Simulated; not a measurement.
# A hypothetical structure for YSCl

This structure for YSCl is made up. Its elements were placed in a known structure type with a cell scaled to their sizes. What cell does the guess relax to, and how far off was it?

Main program and level: unnamed code; DFT, PBE, plane-wave PAW, files of the set soft_1, scalar-relativistic, no spin, cell and ions relaxed at zero pressure; PAW set soft_1, in the first sound run; inputs show where later runs differ.

## Step 1: Starting point

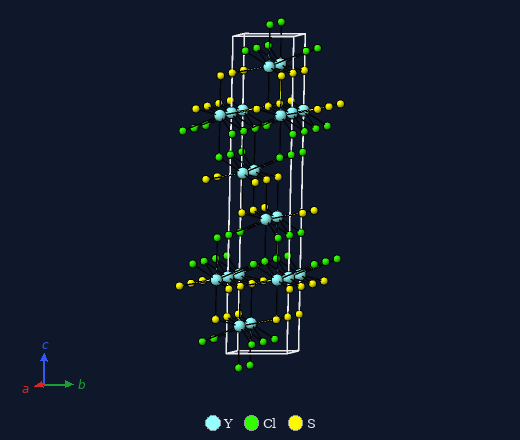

Start, viewed slightly off an axis; yttrium light teal, chlorine green, sulfur yellow. 2×1×1 cells are drawn. This picture shows the conventional cell, with its axes. Some periodic images of atoms are drawn too.

As a file:

```cif
data_structure
_symmetry_space_group_name_H-M 'R-3m:H'
_symmetry_Int_Tables_number 166
_cell_length_a 4.6400
_cell_length_b 4.6400
_cell_length_c 22.7930
_cell_angle_alpha 90.000
_cell_angle_beta 90.000
_cell_angle_gamma 120.000
_cell_volume 424.98
loop_
_atom_site_label
_atom_site_type_symbol
_atom_site_symmetry_multiplicity
_atom_site_Wyckoff_symbol
_atom_site_fract_x
_atom_site_fract_y
_atom_site_fract_z
_atom_site_occupancy
Y1 Y 6 c 0.00000 0.00000 0.75920 1
Cl1 Cl 6 c 0.66667 0.33333 0.96010 1
S1 S 6 c 0.00000 0.00000 0.88440 1
```

## Step 2: Relaxation of the guess

The guessed cell has no reason to be at equilibrium. It is relaxed with the atoms, within the space group of the guess.

File input.yaml:

```yaml
crystal:
  lattice:
    - [2.32, 1.339452625, 7.597666667]
    - [-2.32, 1.339452625, 7.597666667]
    - [0.0, -2.678905249, 7.597666667]
  atoms:
    - { symbol: "Y", position: [0.7592, 0.7592, 0.7592] }
    - { symbol: "Y", position: [0.2408, 0.2408, 0.2408] }
    - { symbol: Cl, position: [0.626766667, 0.626766667, 0.626766667] }
    - { symbol: Cl, position: [0.373233333, 0.373233333, 0.373233333] }
    - { symbol: S, position: [0.8844, 0.8844, 0.8844] }
    - { symbol: S, position: [0.1156, 0.1156, 0.1156] }
kpoints:
  mp_grid: { grid: [7, 7, 7] }
scf:
  occupations: { method: fermi_dirac, width: 0.05 }
hamiltonian:
  xc: pbe
  pseudopotentials: { kind: paw, paw: { folder: soft_1 } }
relax:
  f_tol: 0.015
  max_steps: 70
  cell: {}
output:
  forces: true
  stress: true
```

Launch:

```
$ dft run input.yaml --threads 4 --pin off --max-ram 10240MiB --backend cpu --events-out ev --progress --plain --runs-dir out
```

Numbers of over 12 decimals in the logs are rounded to 6 here.

Output:

```text
basis.fft_grid_basis auto: the FFT boxes are laid along the combinations [[1, 0, -1], [0, 1, -1], [0, 0, 1]] of the cell's own vectors, 4.640, 4.640 and 8.056 Å long. The dense box has 32×32×54 points. Along the cell's own vectors, as sized, it would have 54×54×54, 2.85 times as many. Of the 12 symmetry operations that the crystal satisfies within crystal.symmetry.tolerance (time reversal apart; of a slab, those that [...]
Engine: dft, aarch64-unknown-linux-gnu
Pseudopotentials: kind: paw
Pseudopotential: Y, paw, valence charge 11, recommended cutoff 420 eV (normal), soft_1/Y.paw
Pseudopotential: Cl, paw, valence charge 7, recommended cutoff 420 eV (normal), soft_1/Cl.paw
Pseudopotential: S, paw, valence charge 6, recommended cutoff 420 eV (normal), soft_1/S.paw
Functional definition: PBE
  parameter kappa = 0.804
  parameter beta = 0.066725
  exchange = pbe_x(kappa = kappa, mu = beta*pi^2/3)
  correlation = pbe_c(beta = beta)
Crystal: 6 atoms, lattice volume = 141.660 Å³
Basis set: ecut = 420 eV, 2803 PW (Γ), FFT grids on a1−a3, a2−a3, a3, exchange–correlation on 64×64×108 points (8 copies of the dense FFT grid, shifted against one another)
Bands: 30, of which v1, the nominal top of the filled ones, is band 24 counted from 1 (23 counted from 0)
Symmetry: 12 space group operations
Space group: R-3m (ITA 166), of the structure as read, at distance tolerance 5.2e-5 Å
k-points: 44 of 343
Non-local potential: Y, projectors of the file, l = 0: 3, l = 1: 2, l = 2: 2, l = 3: 1
Non-local potential: Cl, projectors of the file, l = 0: 2, l = 1: 2, l = 2: 1
Non-local potential: S, projectors of the file, l = 0: 2, l = 1: 2, l = 2: 1
PAW form: soft (Blöchl's): semilocal exchange-correlation on the pseudo side does not see the compensation charge
PAW one-centre angular grid: Y, 590 points (default); XC on 64 Gauss nodes
PAW one-centre angular grid: Cl, 110 points (default); XC on 64 Gauss nodes
PAW one-centre angular grid: S, 110 points (default); XC on 64 Gauss nodes
Initial density: superposition of atomic densities (chi_scale 0.1, normalization cell, long waves kept (reshape's long-wave potential 0.29 eV rms))
Initial wavefunctions: pseudopotential atomic-orbital guess
Functional: x = pbe(κ = 0.804, μ = 0.219515), c = pbe(β = 0.066725)
SCF iter   1: F=—  HF=-11677.429323 eV  |F-HF|=—  |Δ(HF+E_count)|=         —  Δρ=6.00e-2  dr2=1.99e1  ethr=3.10e-3  ⟨swp⟩=6.2  Hψ=6220  notcnv=0
preconditioner: auto → Resta (q_TF=auto, 2.278 Å⁻¹)  ε∞=6.3  [insulator: Δε(μ)=0.946 eV  Ē_g=7.674 eV  σ=0.050 eV  W_gap=1.00  n_scr=28 (ndim 8)  ℏωp=17.6 eV  f_vac=0.002  D(μ)=0.00/eV (n_scr^D=0)  ε∞_Penn≈6.3]
SCF iter   2: F=—  HF=-11673.628556 eV  |F-HF|=—  |Δ(HF+E_count)|=    3.80e0  Δρ=2.09e-2  dr2=2.52e0  ethr=3.10e-3  ⟨swp⟩=4.2  Hψ=3867  notcnv=0  defer=14
SCF iter   3: F=—  HF=-11673.032225 eV  |F-HF|=—  |Δ(HF+E_count)|=   5.96e-1  Δρ=1.03e-2  dr2=4.70e-1  ethr=3.10e-3  ⟨swp⟩=3.1  Hψ=2350  notcnv=0  defer=55
SCF iter   4: F=—  HF=-11672.925213 eV  |F-HF|=—  |Δ(HF+E_count)|=   1.07e-1  Δρ=3.04e-3  dr2=1.94e-2  ethr=9.79e-4  ⟨swp⟩=3.2  Hψ=2197  notcnv=0  defer=55
SCF iter   5: F=—  HF=-11672.933233 eV  |F-HF|=—  |Δ(HF+E_count)|=   8.02e-3  Δρ=1.07e-3  dr2=2.20e-3  ethr=4.03e-5  ⟨swp⟩=2.0  Hψ=2385  notcnv=0  defer=55
SCF iter   6: F=—  HF=-11672.935971 eV  |F-HF|=—  |Δ(HF+E_count)|=   2.74e-3  Δρ=2.73e-4  dr2=1.98e-4  ethr=4.59e-6  ⟨swp⟩=2.0  Hψ=1854  notcnv=0  defer=55
SCF iter   7: F=—  HF=-11672.936409 eV  |F-HF|=—  |Δ(HF+E_count)|=   4.38e-4  Δρ=8.52e-5  dr2=1.94e-5  ethr=4.12e-7  ⟨swp⟩=2.0  Hψ=1905  notcnv=0  defer=55
SCF iter   8: F=—  HF=-11672.936405 eV  |F-HF|=—  |Δ(HF+E_count)|=   3.87e-6  Δρ=1.99e-5  dr2=8.43e-7  ethr=4.04e-8  ⟨swp⟩=2.0  Hψ=1958  notcnv=0  defer=55
SCF iter   9: F=-11672.936407 eV  HF=-11672.936407 eV  |F-HF|=6.00e-8  |Δ(HF+E_count)|=   1.48e-6  Δρ=5.26e-6  dr2=4.66e-8  ethr=2.08e-10  ⟨swp⟩=6.0  Hψ=5627  notcnv=0
SCF 1 converged in 9 iterations: F = -11672.936407 eV  dr2 = 4.66e-8
  greatest PAW one-centre occupation: 0.993 electrons in one spin orbital (limit 2), on the Y atom at site 1 (counted from 0), in its partial waves of l = 0
relax step   1: F+E_penalty+E_count = -11672.93640673 eV  Δ(F+E_penalty+E_count) = +0.000e0 eV  max|allowed force component| = 8.278e-1 eV/Å  Δτ_max = 0.0000 Å  P = +1.121 GPa  Ω = 141.660 Å³  (9 SCF iters, dr2 threshold 1.00e-7 eV, accepted)
Crystal: 6 atoms, lattice volume = 143.152 Å³
Initial density: handed on by an earlier stage of this run
Initial wavefunctions: those handed on with the density
iter 1 solved again at ethr=5.49e-4 eV; its pass at ethr=3.10e-3 eV (dr2=2.64e-1 eV) is discarded
SCF iter   1: F=—  HF=-11673.091770 eV  |F-HF|=—  |Δ(HF+E_count)|=         —  Δρ=9.22e-3  dr2=2.76e-1  ethr=5.49e-4  ⟨swp⟩=1.1  Hψ=7743  notcnv=0
preconditioner: auto → Resta (q_TF=auto, 2.274 Å⁻¹)  ε∞=5.0  [insulator: Δε(μ)=2.978 eV  Ē_g=8.815 eV  σ=0.050 eV  W_gap=1.00  n_scr=28 (ndim 8)  ℏωp=17.6 eV  f_vac=0.045  D(μ)=0.00/eV (n_scr^D=0)  ε∞_Penn≈5.0]
SCF iter   2: F=—  HF=-11673.030629 eV  |F-HF|=—  |Δ(HF+E_count)|=   6.11e-2  Δρ=4.75e-3  dr2=5.84e-2  ethr=5.49e-4  ⟨swp⟩=2.2  Hψ=1853  notcnv=0
SCF iter   3: F=—  HF=-11673.017126 eV  |F-HF|=—  |Δ(HF+E_count)|=   1.35e-2  Δρ=9.88e-4  dr2=1.15e-3  ethr=1.22e-4  ⟨swp⟩=2.2  Hψ=2065  notcnv=0  defer=2
SCF iter   4: F=—  HF=-11673.017202 eV  |F-HF|=—  |Δ(HF+E_count)|=   7.57e-5  Δρ=1.62e-4  dr2=8.70e-5  ethr=2.41e-6  ⟨swp⟩=2.0  Hψ=2091  notcnv=0  defer=2
SCF iter   5: F=—  HF=-11673.017230 eV  |F-HF|=—  |Δ(HF+E_count)|=   2.82e-5  Δρ=6.19e-5  dr2=1.01e-5  ethr=1.81e-7  ⟨swp⟩=2.0  Hψ=2110  notcnv=0  defer=2
SCF iter   6: F=—  HF=-11673.017236 eV  |F-HF|=—  |Δ(HF+E_count)|=   5.60e-6  Δρ=2.38e-5  dr2=1.30e-6  ethr=2.10e-8  ⟨swp⟩=2.0  Hψ=1934  notcnv=0  defer=2
SCF iter   7: F=-11673.017236 eV  HF=-11673.017236 eV  |F-HF|=1.94e-7  |Δ(HF+E_count)|=   5.07e-7  Δρ=7.35e-6  dr2=1.30e-7  ethr=1.25e-9  ⟨swp⟩=5.0  Hψ=4827  notcnv=0
SCF 2 converged in 7 iterations: F = -11673.017236 eV  dr2 = 1.30e-7
relax step   2: F+E_penalty+E_count = -11673.01723621 eV  Δ(F+E_penalty+E_count) = -8.083e-2 eV  max|allowed force component| = 6.744e-1 eV/Å  Δτ_max = 0.1973 Å  P = +1.089 GPa  Ω = 143.152 Å³  energy of the carried Pulay correction = -5.661e-5 eV  (7 SCF iters, dr2 threshold 6.00e-7 eV, accepted)
Crystal: 6 atoms, lattice volume = 145.914 Å³
Basis set: ecut = 420 eV, 2875 PW (Γ), FFT grids on a1−a3, a2−a3, a3, exchange–correlation on 64×64×108 points (8 copies of the dense FFT grid, shifted against one another)
[...]
relax step   9: F+E_penalty+E_count = -11673.11574745 eV  Δ(F+E_penalty+E_count) = -1.884e-2 eV  max|allowed force component| = 1.291e-1 eV/Å  Δτ_max = 0.0516 Å  P = +0.693 GPa  Ω = 150.678 Å³  energy of the carried Pulay correction = -3.333e-4 eV  (6 SCF iters, dr2 threshold 6.00e-7 eV, accepted)
relax step  10: F+E_penalty+E_count = -11673.14145413 eV  Δ(F+E_penalty+E_count) = -2.571e-2 eV  max|allowed force component| = 6.063e-2 eV/Å  Δτ_max = 0.0793 Å  P = +0.582 GPa  Ω = 155.024 Å³  energy of the carried Pulay correction = -4.867e-4 eV  (6 SCF iters, dr2 threshold 6.00e-7 eV, accepted)
relax step  11: F+E_penalty+E_count = -11673.09370892 eV  Δ(F+E_penalty+E_count) = +4.775e-2 eV  max|allowed force component| = 5.528e-1 eV/Å  Δτ_max = 0.0542 Å  P = -1.811 GPa  Ω = 163.111 Å³  energy of the carried Pulay correction = -7.605e-4 eV  (8 SCF iters, dr2 threshold 6.00e-7 eV, rejected (line search))
relax step  12: F+E_penalty+E_count = -11673.14838292 eV  Δ(F+E_penalty+E_count) = -6.929e-3 eV  max|allowed force component| = 2.382e-2 eV/Å  Δτ_max = 0.0280 Å  P = -0.020 GPa  Ω = 158.140 Å³  energy of the carried Pulay correction = -5.939e-4 eV  (10 SCF iters, accepted)
relax step  13: F+E_penalty+E_count = -11673.14858863 eV  Δ(F+E_penalty+E_count) = -2.057e-4 eV  max|allowed force component| = 5.701e-2 eV/Å  Δτ_max = 0.0268 Å  P = +0.117 GPa  Ω = 159.426 Å³  energy of the carried Pulay correction = -6.375e-4 eV  (7 SCF iters, dr2 threshold 3.55e-8 eV, accepted)
relax step  14: F+E_penalty+E_count = -11673.14965768 eV  Δ(F+E_penalty+E_count) = -1.069e-3 eV  max|allowed force component| = 2.491e-2 eV/Å  Δτ_max = 0.0111 Å  P = -0.030 GPa  Ω = 159.801 Å³  energy of the carried Pulay correction = -6.502e-4 eV  (5 SCF iters, dr2 threshold 2.03e-7 eV, accepted)
relax step  15: F+E_penalty+E_count = -11673.14977878 eV  Δ(F+E_penalty+E_count) = -1.211e-4 eV  max|allowed force component| = 2.842e-4 eV/Å  Δτ_max = 0.0042 Å  P = -0.005 GPa  Ω = 159.613 Å³  energy of the carried Pulay correction = -6.438e-4 eV  (5 SCF iters, dr2 threshold 3.88e-8 eV, accepted)
relax step  16: F+E_penalty+E_count = -11673.16397715 eV  Δ(F+E_penalty+E_count) = -1.420e-2 eV  max|allowed force component| = 2.942e-3 eV/Å  Δτ_max = 0.0000 Å  P = +0.122 GPa  Ω = 159.613 Å³  stress off target by 3.30e-1 GPa  SCF on the basis re-selected at this cell (its energy is not comparable with the rows above)  (6 SCF iters)
relax step  17: F+E_penalty+E_count = -11673.16841246 eV  Δ(F+E_penalty+E_count) = -4.435e-3 eV  max|allowed force component| = 2.865e-3 eV/Å  Δτ_max = 0.0297 Å  P = +0.056 GPa  Ω = 161.718 Å³  energy of the carried Pulay correction = -7.302e-5 eV  (7 SCF iters, dr2 threshold 2.72e-7 eV, accepted)
relax step  18: F+E_penalty+E_count = -11673.17129715 eV  Δ(F+E_penalty+E_count) = -2.885e-3 eV  max|allowed force component| = 1.210e-2 eV/Å  Δτ_max = 0.0477 Å  P = +0.061 GPa  Ω = 164.887 Å³  energy of the carried Pulay correction = -1.946e-4 eV  (7 SCF iters, dr2 threshold 8.67e-8 eV, accepted)
relax step  19: F+E_penalty+E_count = -11673.17145322 eV  Δ(F+E_penalty+E_count) = -1.561e-4 eV  max|allowed force component| = 1.804e-3 eV/Å  Δτ_max = 0.0087 Å  P = +0.000 GPa  Ω = 165.565 Å³  energy of the carried Pulay correction = -2.229e-4 eV  (6 SCF iters, dr2 threshold 1.01e-8 eV, accepted)
relax step  20: F+E_penalty+E_count = -11673.17148615 eV  Δ(F+E_penalty+E_count) = -3.293e-5 eV  max|allowed force component| = 8.213e-4 eV/Å  Δτ_max = 0.0094 Å  P = -0.002 GPa  Ω = 166.191 Å³  energy of the carried Pulay correction = -2.495e-4 eV  (9 SCF iters, accepted)
iter 1 solved again at ethr=2.45e-7 eV; its pass at ethr=3.10e-3 eV (dr2=1.18e-4 eV) is discarded
SCF iter   1: F=—  HF=-11673.171741 eV  |F-HF|=—  |Δ(HF+E_count)|=         —  Δρ=4.06e-5  dr2=2.22e-7  ethr=2.45e-7  ⟨swp⟩=3.5  Hψ=10095  notcnv=0
preconditioner: auto → Resta (q_TF=auto, 2.218 Å⁻¹)  ε∞=4.5  [insulator: Δε(μ)=3.293 eV  Ē_g=8.670 eV  σ=0.050 eV  W_gap=1.00  n_scr=36 (ndim 8)  ℏωp=16.3 eV  f_vac=0.121  D(μ)=0.00/eV (n_scr^D=0)  ε∞_Penn≈4.5]
SCF iter   2: F=—  HF=-11673.171748 eV  |F-HF|=—  |Δ(HF+E_count)|=   7.02e-6  Δρ=2.10e-5  dr2=5.97e-8  ethr=4.63e-10  ⟨swp⟩=3.1  Hψ=2690  notcnv=0
SCF iter   3: F=—  HF=-11673.171760 eV  |F-HF|=—  |Δ(HF+E_count)|=   1.13e-5  Δρ=2.12e-6  dr2=5.79e-9  ethr=1.24e-10  ⟨swp⟩=2.0  Hψ=2079  notcnv=0
SCF iter   4: F=—  HF=-11673.171760 eV  |F-HF|=—  |Δ(HF+E_count)|=   3.32e-8  Δρ=5.33e-7  dr2=4.71e-10  ethr=1.21e-11  ⟨swp⟩=2.0  Hψ=1934  notcnv=0
SCF iter   5: F=-11673.171760 eV  HF=-11673.171760 eV  |F-HF|=1.82e-11  |Δ(HF+E_count)|=  7.68e-10  Δρ=7.92e-8  dr2=7.66e-12  ethr=1.00e-12  ⟨swp⟩=4.0  Hψ=5778  notcnv=0
SCF 21 converged in 5 iterations: F = -11673.171760 eV  dr2 = 7.66e-12
relax step  21: F+E_penalty+E_count = -11673.17175986 eV  Δ(F+E_penalty+E_count) = -2.737e-4 eV  max|allowed force component| = 8.284e-4 eV/Å  Δτ_max = 0.0000 Å  P = -0.002 GPa  Ω = 166.191 Å³  stress off target by 2.86e-3 GPa  SCF on the basis re-selected at this cell (its energy is not comparable with the rows above)  (5 SCF iters)
basis re-selected at this cell: Δ(F+E_penalty+E_count) = -2.737e-4 eV, ΔP = -0.001 GPa vs the last step (what re-selecting the basis moved, of the pressure what is left beyond the Pulay correction that the steps carried, after the strain that the cell walked since its last selection, with what the two solves' SCF thresholds leave and, on support functions, any second-order correction that the steps lacked; it is no m [...]
SCF converged after 5 iterations
Free energy (F): -11673.171760 eV
Harris-Foulkes:  -11673.171760 eV  (|F-HF|=1.82e-11)
Internal energy: -11673.171760 eV  (E = F + TS)
E sigma→0 (E₀):  -11673.171760 eV
Fermi energy:    6.050162 eV
--- Per-component energies (eV) ---
  E_band       = -358.809058
  E_kinetic    = 1150.071077
  E_local      = -2735.216066  (includes V_loc(G=0)·N_el)
  E_nonlocal   = 182.556788
  E_hartree    = 979.023512
  E_xc         = -753.917562
  E_vxc        = -814.260609  (∫ρ·V_xc dr)
  E_paw        = -8165.820486  (= ΣΔE_a)
  E_vpaw       = -100.007498  (= ΣTr[D̂ρ^β])
  E_aug_tail   = 0.000258  (compensation charges beyond the density's cutoff)
  E_ewald      = -2329.869282
  E_smearing   = -0.000000  (= −TS)
  E_closure    = 0.000000  (closes the sum)
  Σ components = -11673.171760   (vs F -11673.171760, Δ=0.00e0)
--- Forces (eV/Å), atoms counted from 1 ---
  atom   1  Y      0.00000000     0.00000000     0.00082842
  atom   2  Y      0.00000000    -0.00000000    -0.00082842
  atom   3  Cl     0.00000000    -0.00000000    -0.00052506
  atom   4  Cl     0.00000000     0.00000000     0.00052506
  atom   5  S      0.00000000    -0.00000000    -0.00025867
  atom   6  S      0.00000000     0.00000000     0.00025867
  max |Σ_I F_I| component: 2.17e-19 eV/Å
--- Stress (GPa, compression-positive) ---
       -0.002864       0.000000       0.000000
        0.000000      -0.002864       0.000000
        0.000000       0.000000      -0.001251
  P = ⅓ Tr σ = -0.0023 GPa (-0.023 kbar)
--- Relaxed structure (19 steps of the walk, 18 accepted, 2 SCFs on fresh bases) ---
  F+E_penalty+E_count = -11673.17175986 eV   max|allowed force component| = 8.284e-4 eV/Å   (the final SCF, on the basis selected at the relaxed cell)
  cell:  # Å, volume = 166.1911 Å³
    - [2.196494, 1.268147, 9.943906]
    - [-2.196494, 1.268147, 9.943906]
    - [0, -2.536293, 9.943906]
  atoms:
    - { symbol: Y, position: [0.772212, 0.772212, 0.772212] }
    - { symbol: Y, position: [0.227788, 0.227788, 0.227788] }
    - { symbol: Cl, position: [0.612144, 0.612144, 0.612144] }
    - { symbol: Cl, position: [0.387856, 0.387856, 0.387856] }
    - { symbol: S, position: [0.866911, 0.866911, 0.866911] }
    - { symbol: S, position: [0.133089, 0.133089, 0.133089] }
```

Run time: 1.7 min. Hardware: 4 threads of Arm Neoverse N1, shared host; peak memory 0.56 GiB.

The steps of the relaxation:

| step | energy less that of the first step (eV) | largest force component (eV/Å) | pressure (GPa) | volume (Å³) |
| --- | --- | --- | --- | --- |
| 1 | 0.0000 | 0.8278 | 1.12 | 141.66 |
| 2 | -0.0808 | 0.6744 | 1.09 | 143.15 |
| 3 | -0.1320 | 0.1533 | -0.67 | 145.91 |
| 4 | -0.1395 | 0.0310 | -0.03 | 144.62 |
| 5 | -0.1436 | 0.0534 | -0.11 | 145.11 |
| 6 | -0.1467 | 0.0454 | 0.09 | 145.38 |
| 7 | -0.1489 | 0.0257 | 0.19 | 145.91 |
| 8 | -0.1605 | 0.0669 | 0.42 | 148.17 |
| 9 | -0.1793 | 0.1291 | 0.69 | 150.68 |
| 10 | -0.2050 | 0.0606 | 0.58 | 155.02 |
| 11 | -0.1573 | 0.5528 | -1.81 | 163.11 |
| 12 | -0.2120 | 0.0238 | -0.02 | 158.14 |
| 13 | -0.2122 | 0.0570 | 0.12 | 159.43 |
| 14 | -0.2133 | 0.0249 | -0.03 | 159.80 |
| 15 | -0.2134 | 0.0003 | 0.00 | 159.61 |
| 16* | -0.2276 | 0.0029 | 0.12 | 159.61 |
| 17 | -0.2320 | 0.0029 | 0.06 | 161.72 |
| 18 | -0.2349 | 0.0121 | 0.06 | 164.89 |
| 19 | -0.2350 | 0.0018 | 0.00 | 165.57 |
| 20 | -0.2351 | 0.0008 | 0.00 | 166.19 |
| 21* | -0.2354 | 0.0008 | 0.00 | 166.19 |

Relaxation steps marked * repeat the geometry before them on a plane-wave basis chosen anew for their cell, so energy and pressure can jump there. Relaxation step 11 was tried and not accepted.

Forces are held to the 12 operations that the run works with; a distortion that breaks them can't arise in this run.

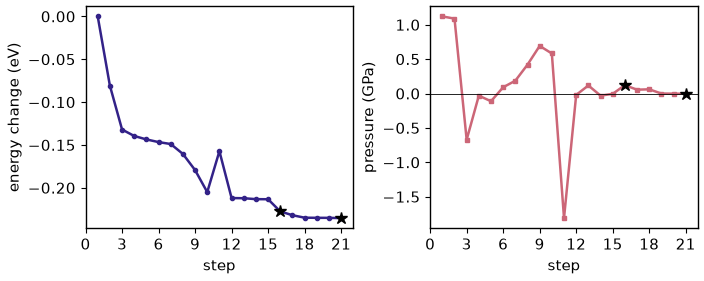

Energy and pressure along the relaxation. Stars mark steps on a basis chosen anew.

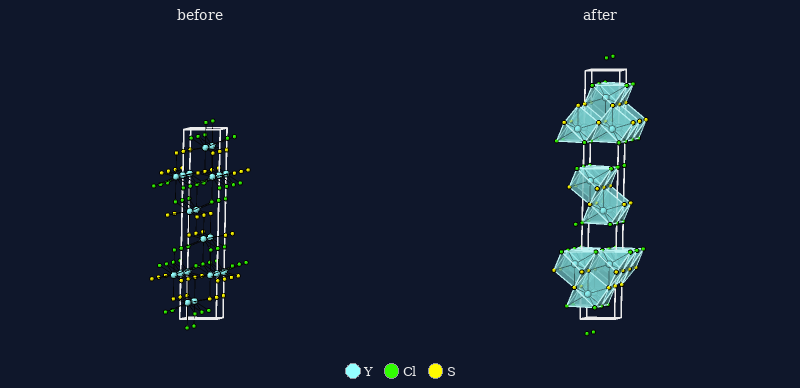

Before and after, at one scale. Bonds to atoms that aren't drawn are left out.

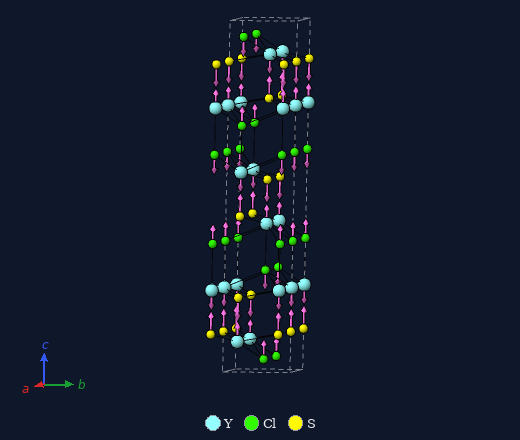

Displacements in the relaxation, exaggerated, measured against the changing cell; the longest in the cell stands for 0.52 Å. 2×1×1 conventional cells are drawn. Some periodic images of atoms are drawn too.

| cell as run | before | after | change |
| --- | --- | --- | --- |
| a (Å) | 8.056 | 10.262 | +27.4 % |
| b (Å) | 8.056 | 10.262 | +27.4 % |
| c (Å) | 8.056 | 10.262 | +27.4 % |
| α (°) | 33.47 | 24.72 | -26.2 % |
| β (°) | 33.47 | 24.72 | -26.2 % |
| γ (°) | 33.47 | 24.72 | -26.2 % |
| volume (Å³/atom) | 23.61 | 27.70 | +17.3 % |

The atoms that moved most (Å, as changes of fractional coordinates times the final cell):

| atom | dx | dy | dz | length |
| --- | --- | --- | --- | --- |
| S6 | 0.000 | 0.000 | 0.522 | 0.522 |
| S5 | 0.000 | 0.000 | -0.522 | 0.522 |
| Cl3 | 0.000 | 0.000 | -0.436 | 0.436 |
| Cl4 | 0.000 | 0.000 | 0.436 | 0.436 |
| Y2 | 0.000 | 0.000 | -0.388 | 0.388 |
| Y1 | 0.000 | 0.000 | 0.388 | 0.388 |

The relaxed structure:

```xyz
6
Lattice="2.1965 1.2681 9.9439 -2.1965 1.2681 9.9439 0.0000 -2.5363 9.9439" Properties=species:S:1:pos:R:3 pbc="T T T"
Y     0.0000    0.0000   23.0364
Y     0.0000    0.0000    6.7953
Cl    0.0000    0.0000   18.2613
Cl    0.0000    0.0000   11.5704
S     0.0000    0.0000   25.8614
S     0.0000    0.0000    3.9703
```

Numbers from this step:

```yaml
free_energy: -11673.1718 eV
fermi_energy: 6.050 eV
gap_by_band_count: 3.293 eV
electrons: 48
symmetry_operations: 12
pressure: -0.002326 GPa
```

The shortest distance of each pair, which need not be the same contact before and after:

| pair | guess (Å) | relaxed (Å) |
| --- | --- | --- |
| S–Y | 2.730 | 2.666 |
| Cl–Y | 2.935 | 2.958 |
| S–S | 3.549 | 3.232 |
| Cl–S | 3.186 | 3.453 |
| Cl–Cl | 3.238 | 4.125 |

The relaxation ends with a largest force component of 8.3e-4 eV/Å and a pressure of 0.00 GPa.

[end of part 1 of 2]

[Logs are printed without paths, hosts, clocks, repeated set-up lines and the standing remarks that a program may print on its own settings, such as how far it seeks lower states.]

[Hosts, paths, dates, database ids (printed as entryN), source tags and the programs' standing remarks are cut or masked in the printed files.]
